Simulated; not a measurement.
System: SiNi₂F₆, space group P1 (No. 1), 9 atoms in the cell, a cell with substituted atoms.

```cif
data_structure
_symmetry_space_group_name_H-M 'P1'
_symmetry_Int_Tables_number 1
_cell_length_a 5.0320
_cell_length_b 5.6561
_cell_length_c 5.9750
_cell_angle_alpha 62.233
_cell_angle_beta 88.730
_cell_angle_gamma 89.463
_cell_volume 150.44
loop_
_atom_site_label
_atom_site_type_symbol
_atom_site_symmetry_multiplicity
_atom_site_Wyckoff_symbol
_atom_site_fract_x
_atom_site_fract_y
_atom_site_fract_z
_atom_site_occupancy
Si1 Si 1 a 0.97399 0.01622 0.99668 1
F1 F 1 a 0.79979 0.14041 0.73610 1
F2 F 1 a 0.80585 0.72985 0.13268 1
F3 F 1 a 0.80304 0.14479 0.15561 1
F4 F 1 a 0.21628 0.84800 0.28934 1
F5 F 1 a 0.20662 0.86541 0.88112 1
F6 F 1 a 0.21291 0.27216 0.86452 1
Ni1 Ni 1 a 0.74241 0.31741 0.34923 1
Ni2 Ni 1 a 0.25298 0.65311 0.67790 1
```

Computed with an electronic-structure code: DFT with PBE, PAW plane waves, Ueff = 6.73 eV on Ni d, spin-polarised, 4×4×4 k mesh, Fermi-Dirac smearing of 0.022 eV.

What does the calculation give for the electronic structure?

There is a gap; over the k points computed it is 1.92 eV. By projected weight, the top eV of the valence band is Ni 3d (90 %); the bottom eV of the conduction band is Ni 4s (70 %). The upper group of valence states starts about 6.2 eV under the valence-band top (which lies at −1.0 eV on this axis), with a gap beneath it; it holds about 46 electrons a cell. The two spin channels differ: the cell has a net moment of 2.0 μB, with spin up in the majority.

Gaps of Fe, Co and Ni magnets come out somewhat low on these PAW datasets. The structure was built from a prototype or by substitution, so it need not be a known phase. The atoms aren't at rest in this cell (largest force 4.1 eV/Å), so the relaxed material can differ.

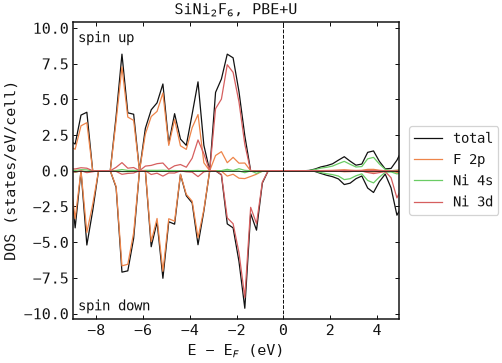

Density of states. Energies are counted from the Fermi level. The partial curves are projected on Löwdin-orthogonalised atomic shells. Spin-down states are drawn negative.

The run behind this (9 atoms in its input) needed 30 s of wall time on 2 threads (processor not recorded). The program was a development build.
